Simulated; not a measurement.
# Stretching the Ru chain started as a zigzag, part 2 of 4

Does stretching change the magnetism or the channel count of the Ru chain started as a zigzag?

DFT PBE, plane waves, PAW; relaxation of a chain's period (the session's first sound run).

So far, absolute moment (μB): step 2 (relaxing the period) 1.54.

### Step 3. At a strained period, period over the relaxed period 0.88, k-mesh 1×1×26

This step: DFT PBE, plane waves, PAW; relaxation at a fixed period.

The period is set to 0.88 times the relaxed one and the atoms relax within it: the two rows can move towards or away from each other, so bond angles take up part of the strain.

The cell differs from the one that the last finished run ended in (c 3.620 → 3.186 Å).

Input file input.yaml:

```yaml
crystal:
  lattice:
    - [9.0, 0.0, 0.0]
    - [0.0, 7.5, 0.0]
    - [0.0, 0.0, 3.1857232278]
  atoms:
    - { symbol: Ru, position: [0.429796408, 0.5, 0.0], spin: 0.52 }
    - { symbol: Ru, position: [0.570203592, 0.5, 0.5], spin: 0.52 }
magnetization:
  spin_polarized: true
kpoints:
  mp_grid: { grid: [1, 1, 26] }
scf:
  occupations: { method: fermi_dirac, width: 0.05 }
hamiltonian:
  xc: pbe
relax:
  max_steps: 40
```

On the command line:

```
$ dft run input.yaml --threads 4 --pin off --max-ram 8192MiB --backend cpu --events-out ev --progress --plain --runs-dir out
```

Numbers of over 12 decimals in the logs are rounded to 6 here.

The program printed:

```text
[...]
Crystal: 2 atoms, lattice volume = 215.036 Å³
Basis set: ecut = 420 eV, 4229 PW (Γ), exchange–correlation on 128×108×48 points (8 copies of the dense FFT grid, shifted against one another)
Bands: 21, of which v1, the nominal top of the filled ones, is band 16 counted from 1 (15 counted from 0)
Symmetry: 8 space group operations
[...]
k-points: 14 of 26
[...]
Starting moments: Σ|m| = 1.04 μB on 2 of 2 sites
[...]
SCF iter   1: F=—  HF=-11750.277113 eV  |F-HF|=—  |Δ(HF+E_count)|=         —  Δρ=1.87e-2 (↑1.87e-2 ↓1.67e-2)  dr2=3.09e0  dr2_m=5.66e-2  M=0.830 μB ∫|m|=0.835 μB  β_m=0.30  ethr=3.10e-3  ⟨swp⟩=6.2  Hψ=2860  notcnv=0
[...]
SCF iter  10: F=-11749.442719 eV  HF=-11749.442719 eV  |F-HF|=4.24e-10  |Δ(HF+E_count)|=   4.00e-8  Δρ=1.09e-6 (↑1.09e-6 ↓7.06e-7)  dr2=1.89e-9  dr2_m=9.49e-10  M=0.872 μB ∫|m|=0.893 μB  ethr=7.35e-11  ⟨swp⟩=1.8  Hψ=1737  notcnv=0
SCF 1 converged in 10 iterations: F = -11749.442719 eV  dr2 = 1.89e-9
[...]
relax step   1: F+E_penalty+E_count = -11749.44271886 eV  Δ(F+E_penalty+E_count) = +0.000e0 eV  max|allowed force component| = 6.346e0 eV/Å  Δτ_max = 0.0000 Å  (10 SCF iters, dr2 threshold 2.50e-6 eV, accepted)
[...]
SCF iter   2: F=—  HF=-11750.617218 eV  |F-HF|=—  |Δ(HF+E_count)|=   9.56e-2  Δρ=2.63e-2 (↑2.63e-2 ↓2.15e-2)  dr2=1.62e-1  dr2_m=1.05e0  M=4.029 μB ∫|m|=4.043 μB  β_m=0.65  ethr=7.28e-4  ⟨swp⟩=2.0  Hψ=706  notcnv=0
[...]
spin=Collinear: Resta preconditioning applied to the charge; magnetization (m = ρ↑ − ρ↓) channel mixes plain (no charge-response kernel on spin).
SCF iter   3: F=—  HF=-11750.614013 eV  |F-HF|=—  |Δ(HF+E_count)|=   3.20e-3  Δρ=3.65e-3 (↑3.65e-3 ↓3.05e-3)  dr2=1.18e-2  dr2_m=1.90e-2  M=4.208 μB ∫|m|=4.291 μB  β_m=0.65  ethr=5.06e-4  ⟨swp⟩=2.9  Hψ=1166  notcnv=0
[...]
SCF iter   7: F=-11750.611354 eV  HF=-11750.611364 eV  |F-HF|=9.53e-6  |Δ(HF+E_count)|=   2.04e-5  Δρ=4.46e-5 (↑4.46e-5 ↓3.01e-5)  dr2=1.41e-5  dr2_m=5.81e-7  M=4.211 μB ∫|m|=4.301 μB  ethr=2.27e-7  ⟨swp⟩=2.2  Hψ=1936  notcnv=0
SCF 2 converged in 7 iterations: F = -11750.611354 eV  dr2 = 1.41e-5
[...]
relax step   2: F+E_penalty+E_count = -11750.61135417 eV  Δ(F+E_penalty+E_count) = -1.169e0 eV  max|allowed force component| = 3.007e-1 eV/Å  Δτ_max = 0.1993 Å  (7 SCF iters, dr2 threshold 1.00e-4 eV, accepted)
SCF iter   1: F=—  HF=-11750.614437 eV  |F-HF|=—  |Δ(HF+E_count)|=         —  Δρ=1.06e-3 (↑1.06e-3 ↓8.62e-4)  dr2=6.93e-4  dr2_m=1.61e-3  M=4.282 μB ∫|m|=4.369 μB  β_m=0.65  ethr=1.94e-5  ⟨swp⟩=2.9  Hψ=1436  notcnv=0
[...]
SCF iter   6: F=-11750.614968 eV  HF=-11750.614968 eV  |F-HF|=1.44e-7  |Δ(HF+E_count)|=   3.65e-7  Δρ=8.09e-6 (↑8.09e-6 ↓3.56e-6)  dr2=2.29e-7  dr2_m=2.89e-8  M=4.280 μB ∫|m|=4.370 μB  ethr=1.54e-9  ⟨swp⟩=1.5  Hψ=1783  notcnv=0
SCF 3 converged in 6 iterations: F = -11750.614968 eV  dr2 = 2.29e-7
relax step   3: F+E_penalty+E_count = -11750.61496798 eV  Δ(F+E_penalty+E_count) = -3.614e-3 eV  max|allowed force component| = 4.027e-2 eV/Å  Δτ_max = 0.0103 Å  (6 SCF iters, dr2 threshold 5.65e-6 eV, accepted)
[...]
relax step   4: F+E_penalty+E_count = -11750.61502552 eV  Δ(F+E_penalty+E_count) = -5.754e-5 eV  max|allowed force component| = 4.975e-3 eV/Å  Δτ_max = 0.0016 Å  (6 SCF iters, dr2 threshold 1.01e-7 eV, accepted)
[...]
SCF iter   2: F=-11750.615026 eV  HF=-11750.615026 eV  |F-HF|=7.60e-10  |Δ(HF+E_count)|=   4.72e-9  Δρ=7.16e-7 (↑7.16e-7 ↓3.28e-7)  dr2=1.63e-9  dr2_m=2.44e-10  M=4.289 μB ∫|m|=4.380 μB  ethr=3.70e-12  ⟨swp⟩=1.0  Hψ=1511  notcnv=0
SCF 5 converged in 2 iterations: F = -11750.615026 eV  dr2 = 1.63e-9
relax step   5: F+E_penalty+E_count = -11750.61502552 eV  Δ(F+E_penalty+E_count) = -2.101e-9 eV  max|allowed force component| = 4.979e-3 eV/Å  Δτ_max = 0.0000 Å  (2 SCF iters, accepted)
SCF converged after 2 iterations
Magnetization: 4.2888 μB (18.1444 up, 13.8556 down)
Absolute magnetization: 4.3798 μB (∫|ρ↑−ρ↓|, with the PAW one-centre terms)
[...]
Per-site moments (μB) at R_I (Å): [(1.621062, 0.956775), (1.621062, 0.956775)]
Free energy (F): -11750.615026 eV
[...]
Internal energy: -11750.599301 eV  (E = F + TS)
E sigma→0 (E₀):  -11750.607163 eV
Entropy (-TS):   -0.015724 eV (-7.862 meV/atom)
Fermi energy:    -0.563549 eV
[...]
--- Forces (eV/Å), atoms counted from 1 ---
  atom   1  Ru     0.00497882     0.00000000     0.00000000
  atom   2  Ru    -0.00497882     0.00000000     0.00000000
  max |Σ_I F_I| component: 0.00e0 eV/Å
--- Relaxed structure (5 steps of the walk, 5 accepted, 0 SCFs on fresh bases) ---
  F+E_penalty+E_count = -11750.61502552 eV   max|allowed force component| = 4.979e-3 eV/Å
  atoms:
    - { symbol: Ru, position: [0.406332, 0.5, 0.0] }
    - { symbol: Ru, position: [0.593668, 0.5, 0.5] }
```

Run time: 6.6 s. Hardware: 4 threads of Arm Neoverse V2, shared host; peak memory 0.52 GiB; 25 s of CPU time.

Relaxation path:

```
step  energy less that of the first step (eV)  largest force component (eV/Å)
   1                                   0.0000                          6.3455
   2                                  -1.1686                          0.3007
   3                                  -1.1722                          0.0403
   4                                  -1.1723                          0.0050
   5                                  -1.1723                          0.0050
```

The run keeps the 8 symmetry operations that it works with, so distortions that break them were not tested.

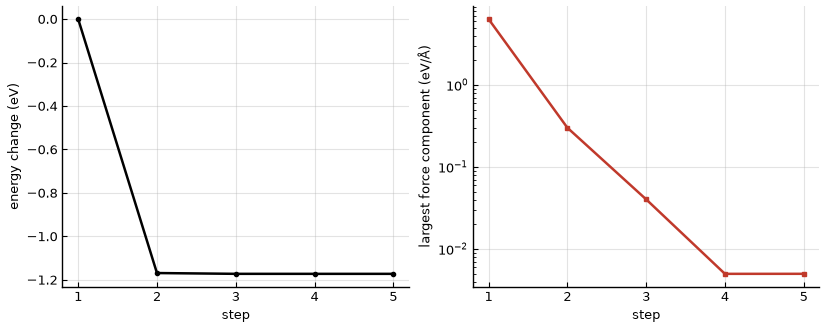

Energy and largest force along the relaxation.

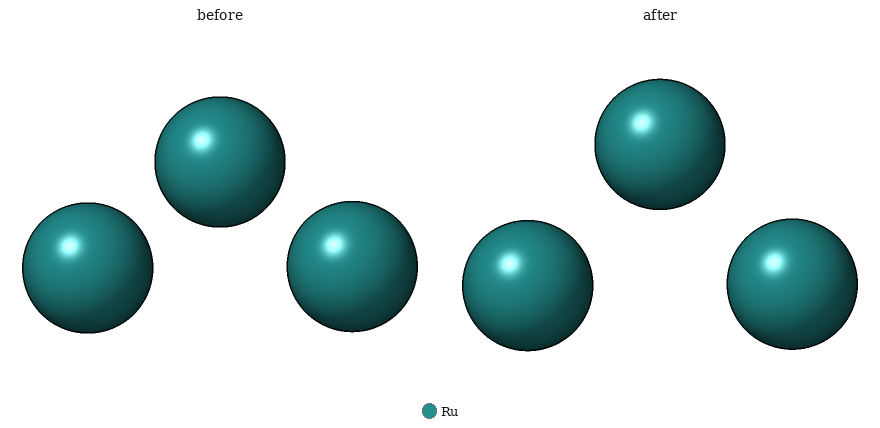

The structure before and after the relaxation, drawn at the same scale.

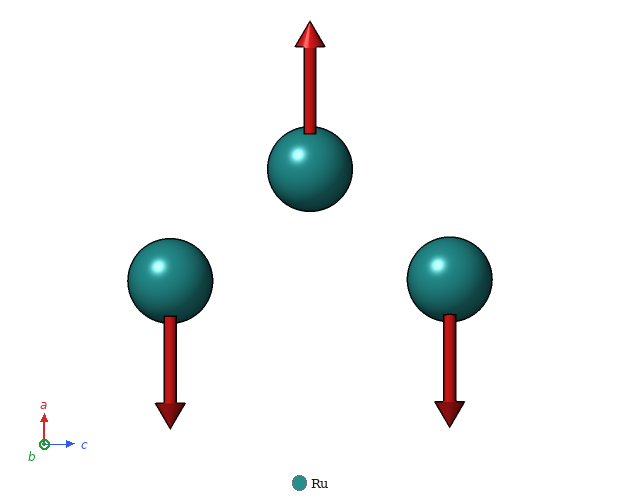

Displacements in the relaxation, exaggerated; the longest in the cell stands for 0.21 Å. Some periodic images of atoms are drawn too.

The atoms that moved most (Å):

```
atom      dx     dy     dz  length
 Ru1  -0.211  0.000  0.000   0.211
 Ru2   0.211  0.000  0.000   0.211
```

Final coordinates:

```xyz
2
Lattice="9.0000 0.0000 0.0000 0.0000 7.5000 0.0000 0.0000 0.0000 3.1857" Properties=species:S:1:pos:R:3
Ru    3.6570    3.7500    0.0000
Ru    5.3430    3.7500    1.5929
```

Numbers from this step:

- energy at zero smearing: -11750.6072 eV
- total moment: 4.289 μB
- absolute moment: 4.380 μB

Site moment by atom:

```
atom  site moment (μB)
 Ru1              1.62
 Ru2              1.62
```

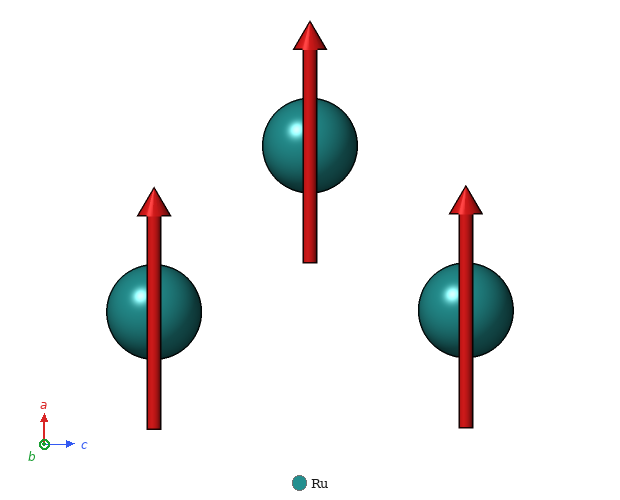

Site moment as arrows, the longest 1.62 μB. Up and down stand for the sign. Arrows give size and sign along the axis of quantisation, drawn up and down the page. Some periodic images of atoms are drawn too.

### Step 4. The chain at a fixed length, period over the relaxed period 0.88, k-mesh 1×1×26

This step: DFT PBE, plane waves, PAW; channels and complex bands of a perfect chain.

The period is set to 0.88 times the relaxed one: the two rows can move towards or away from each other, so bond angles take up part of the strain.

input.yaml, the sections that differ from step 3:

```yaml
crystal:
  lattice:
    - [9.0, 0.0, 0.0]
    - [0.0, 7.5, 0.0]
    - [0.0, 0.0, 3.1857232278]
  atoms:
    - { symbol: Ru, position: [0.4063321771, 0.5, 0.0], spin: 1.62 }
    - { symbol: Ru, position: [0.5936678229, 0.5, 0.5], spin: 1.62 }
output:
  transmission:
    e_range: [-2, 2]
    de: 0.035
    kmesh: [1, 1]
    reduced_basis: true
    leads: [[0, 0]]
  stress: true
# magnetization, kpoints, scf, hamiltonian: as in step 3
# relax: removed
```

The program printed:

```text
[...]
Crystal: 2 atoms, lattice volume = 215.036 Å³
Basis set: ecut = 420 eV, 4229 PW (Γ)
Bands: 22, of which v1, the nominal top of the filled ones, is band 16 counted from 1 (15 counted from 0)
Symmetry: 8 space group operations
[...]
k-points: 14 of 26
[...]
Starting moments: Σ|m| = 3.24 μB on 2 of 2 sites
[...]
SCF iter   1: F=—  HF=-11751.686415 eV  |F-HF|=—  |Δ(HF+E_count)|=         —  Δρ=2.28e-2 (↑1.51e-2 ↓2.28e-2)  dr2=3.42e0  dr2_m=3.54e-1  M=3.948 μB ∫|m|=3.954 μB  β_m=0.30  ethr=3.10e-3  ⟨swp⟩=6.0  Hψ=2717  notcnv=0
[...]
SCF iter   9: F=-11750.615261 eV  HF=-11750.615261 eV  |F-HF|=9.26e-10  |Δ(HF+E_count)|=   8.58e-8  Δρ=1.50e-6 (↑1.13e-6 ↓1.50e-6)  dr2=4.22e-9  dr2_m=1.63e-9  M=4.289 μB ∫|m|=4.379 μB  ethr=1.02e-10  ⟨swp⟩=3.4  Hψ=2607  notcnv=0
SCF 1 converged in 9 iterations: F = -11750.615261 eV  dr2 = 4.22e-9
[...]
transmission: 8 of 48 steps passed
transmission: 12 of 48 steps passed
[...]
transmission: 48 of 48 steps passed
SCF converged after 9 iterations
Magnetization: 4.2887 μB (18.1443 up, 13.8557 down)
Absolute magnetization: 4.3796 μB (∫|ρ↑−ρ↓|, with the PAW one-centre terms)
[...]
Per-site moments (μB) at R_I (Å): [(1.621052, 0.956775), (1.621052, 0.956775)]
Free energy (F): -11750.615261 eV
[...]
Internal energy: -11750.599534 eV  (E = F + TS)
E sigma→0 (E₀):  -11750.607397 eV
Entropy (-TS):   -0.015726 eV (-7.863 meV/atom)
Fermi energy:    -0.563494 eV
[...]
--- Stress (GPa, compression-positive) ---
       -0.140510       0.000000       0.000000
        0.000000      -0.197113       0.000000
        0.000000       0.000000      -1.687685
  P = ⅓ Tr σ = -0.6751 GPa (-6.751 kbar)
--- Band table (eV; the first three rows and the last of 28) ---
  k-point 0 ↑: bands = [... 12 lower, -2.8513, -2.6181, -1.6877, -1.3440, -0.7950, -0.7431, -0.3398, 0.9383, ... 2 higher]
  k-point 1 ↑: bands = [... 12 lower, -2.8384, -2.6641, -1.6466, -1.3413, -0.7932, -0.7720, -0.3089, 0.8632, ... 2 higher]
  k-point 2 ↑: bands = [... 12 lower, -2.7990, -2.7809, -1.5446, -1.3345, -0.8479, -0.7886, -0.2165, 0.6668, ... 2 higher]
  k-point 13 ↓: bands = [... 12 lower, -0.9363, -0.9363, -0.0322, -0.0322, 0.6175, 0.6175, 2.3493, 2.3493, ... 2 higher]
--- Transmission ---
  basis      : 595 plane waves across, 4 finite elements along
  points     : 1, standing for a mesh of 1 x 1
  filling    : by the input's occupations and mesh, since the crystals that have channels conduct as metals do. If one of these is a semiconductor, that mesh has misplaced its level
  energies   : 115 from -2.000000 to 1.990000 eV about the Fermi level, 0.035000 eV apart; the leads are filled to 0.000000 eV, and channels, transmission and decay are at -0.005000 eV
  crystal 0  : Ru2, at the sites [0, 0], period 3.1857 Å: whole cells are its period
    offset         : up to 0.0000 Å between an atom of the period and one for which it stands
    filled         : 6.0 meV over the level at which it is neutral
    channels       : 2.000000e0 up, 2.000000e0 down
    conductance    : 2.2596e14 S/m² at 300 K; may be off by some 0.0 % by where its bands' edges are placed, 0.0 % from the distance to neutral
```

Wall time 44 s (4 threads); peak memory 0.64 GiB.

The column dr2 measures how far the density is from self-consistency, as an energy; F and HF (Harris–Foulkes) agree once it is small.

Numbers from this step:

| Property | Result |
| --- | --- |
| energy at zero smearing | -11750.6074 eV |
| channels at the energy nearest the Fermi level, spin up | 2 |
| channels at the energy nearest the Fermi level, spin down | 2 |
| conductance of the lead as this run defines it | 1.969 G₀ |
| band gap | 0 eV |

The open channels of the lead by energy, zero at the Fermi level:

```
energy (eV)  spin up  spin down
    -2.0000        2          5
    -1.7550        2          3
    -1.5100        2          2
    -1.2650        2          2
    -0.9850        3          3
    -0.7400        2          3
    -0.4950        4          2
    -0.2500        2          2
    -0.0050        2          2
     0.2400        3          0
     0.4850        3          3
     0.7650        3          3
     1.0100        3          4
     1.2550        3          4
     1.5000        3          3
     1.7450        2          3
```

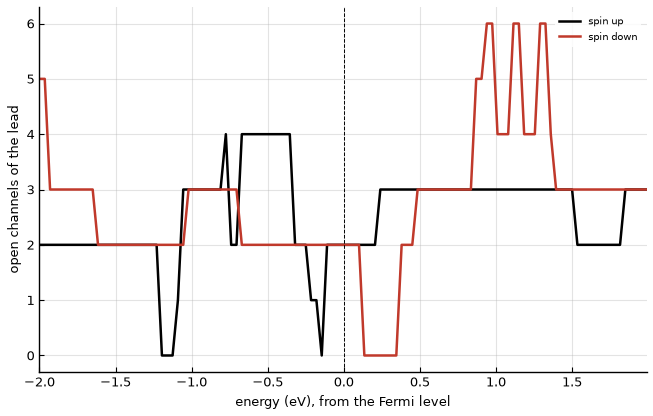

Open channels of the lead, plotted against energy.

At the computed energy nearest the Fermi level there are 2 spin-up and 2 spin-down channels, and the thermal average gives 1.97 G₀.

### Step 5. Strain along the wire, period over the relaxed period 0.92, k-mesh 1×1×25

This step: DFT PBE, plane waves, PAW; relaxation at a fixed period.

The period is set to 0.92 times the relaxed one and the atoms relax within it: the two rows can move towards or away from each other, so bond angles take up part of the strain.

The cell differs from the one that the last finished run ended in (c 3.186 → 3.331 Å).

input.yaml, the sections that differ from step 4:

```yaml
crystal:
  lattice:
    - [9.0, 0.0, 0.0]
    - [0.0, 7.5, 0.0]
    - [0.0, 0.0, 3.330528829]
  atoms:
    - { symbol: Ru, position: [0.429796408, 0.5, 0.0], spin: 0.52 }
    - { symbol: Ru, position: [0.570203592, 0.5, 0.5], spin: 0.52 }
kpoints:
  mp_grid: { grid: [1, 1, 25] }
relax:
  max_steps: 40
# magnetization, scf, hamiltonian: as in step 4
# output: removed
```

The program printed:

```text
[...]
Crystal: 2 atoms, lattice volume = 224.811 Å³
Basis set: ecut = 420 eV, 4429 PW (Γ), exchange–correlation on 128×108×48 points (8 copies of the dense FFT grid, shifted against one another)
Bands: 21, of which v1, the nominal top of the filled ones, is band 16 counted from 1 (15 counted from 0)
Symmetry: 8 space group operations
[...]
k-points: 13 of 25
[...]
--- Forces (eV/Å), atoms counted from 1 ---
  atom   1  Ru    -0.00453611     0.00000000     0.00000000
  atom   2  Ru     0.00453611     0.00000000     0.00000000
  max |Σ_I F_I| component: 0.00e0 eV/Å
--- Relaxed structure (5 steps of the walk, 5 accepted, 0 SCFs on fresh bases) ---
  F+E_penalty+E_count = -11750.56305978 eV   max|allowed force component| = 4.536e-3 eV/Å
  atoms:
    - { symbol: Ru, position: [0.413293, 0.5, 0.0] }
    - { symbol: Ru, position: [0.586707, 0.5, 0.5] }
[key lines of the parts left out:]
SCF converged after 6 iterations
Magnetization: 3.9300 μB (17.9650 up, 14.0350 down)
Free energy (F): -11750.563060 eV
Fermi energy:    -0.614318 eV
```

The job ended after 7.7 s (4 threads; peak memory 0.52 GiB).

Step by step:

```
step  energy less that of the first step (eV)  largest force component (eV/Å)
   1                                   0.0000                          3.5180
   2                                  -0.4298                          0.8646
   3                                  -0.4611                          0.1403
   4                                  -0.4621                          0.0342
   5                                  -0.4621                          0.0045
```

Forces are held to the 8 operations that the run works with; a distortion that breaks them can't arise in this run.

The atoms that moved most (Å):

```
atom      dx     dy     dz  length
 Ru1  -0.149  0.000  0.000   0.149
 Ru2   0.149  0.000  0.000   0.149
```

Final coordinates:

```xyz
2
Lattice="9.0000 0.0000 0.0000 0.0000 7.5000 0.0000 0.0000 0.0000 3.3305" Properties=species:S:1:pos:R:3
Ru    3.7196    3.7500    0.0000
Ru    5.2804    3.7500    1.6653
```

The relaxation ends 231 meV an atom lower, with a largest force component of 0.0045 eV/Å.

### Step 6. At a set period, period over the relaxed period 0.92, k-mesh 1×1×25

This step: DFT PBE, plane waves, PAW; channels and complex bands of a perfect chain.

The period is set to 0.92 times the relaxed one: the two rows can move towards or away from each other, so bond angles take up part of the strain.

input.yaml, the sections that differ from step 5:

```yaml
crystal:
  lattice:
    - [9.0, 0.0, 0.0]
    - [0.0, 7.5, 0.0]
    - [0.0, 0.0, 3.330528829]
  atoms:
    - { symbol: Ru, position: [0.4132926948, 0.5, 0.0], spin: 1.47 }
    - { symbol: Ru, position: [0.5867073052, 0.5, 0.5], spin: 1.47 }
output:
  transmission:
    e_range: [-2, 2]
    de: 0.035
    kmesh: [1, 1]
    reduced_basis: true
    leads: [[0, 0]]
  stress: true
# magnetization, kpoints, scf, hamiltonian: as in step 5
# relax: removed
```

The program printed:

```text
[...]
Crystal: 2 atoms, lattice volume = 224.811 Å³
Basis set: ecut = 420 eV, 4429 PW (Γ)
Bands: 22, of which v1, the nominal top of the filled ones, is band 16 counted from 1 (15 counted from 0)
Symmetry: 8 space group operations
[...]
k-points: 13 of 25
[...]
Starting moments: Σ|m| = 2.94 μB on 2 of 2 sites
[...]
crystal 0  : Ru2, at the sites [0, 0], period 3.3305 Å: whole cells are its period
[...]
filled         : 0.2 meV over the level at which it is neutral
    channels       : 0.000000e0 up, 0.000000e0 down
[...]
slowest decay  : 0.0576 /Å at (0.0000, 0.0000)
[key lines of the parts left out:]
SCF converged after 10 iterations
Magnetization: 3.9301 μB (17.9650 up, 14.0350 down)
Free energy (F): -11750.563223 eV
Fermi energy:    -0.614562 eV
P = ⅓ Tr σ = -0.2235 GPa (-2.235 kbar)
```

Run time: 2.2 min. Hardware: 4 threads; peak memory 0.72 GiB; 7.4 min of CPU time.

At the computed energy nearest the Fermi level there are 0 spin-up and 0 spin-down channels, and the thermal average gives 0.355 G₀.

[end of part 2 of 4]

[Logs are printed without paths, hosts, clocks, repeated set-up lines and the standing remarks that a program may print on its own settings, such as how far it seeks lower states.]

[Hosts, paths, dates, database ids (printed as entryN), source tags and the programs' standing remarks are cut or masked in the printed files.]
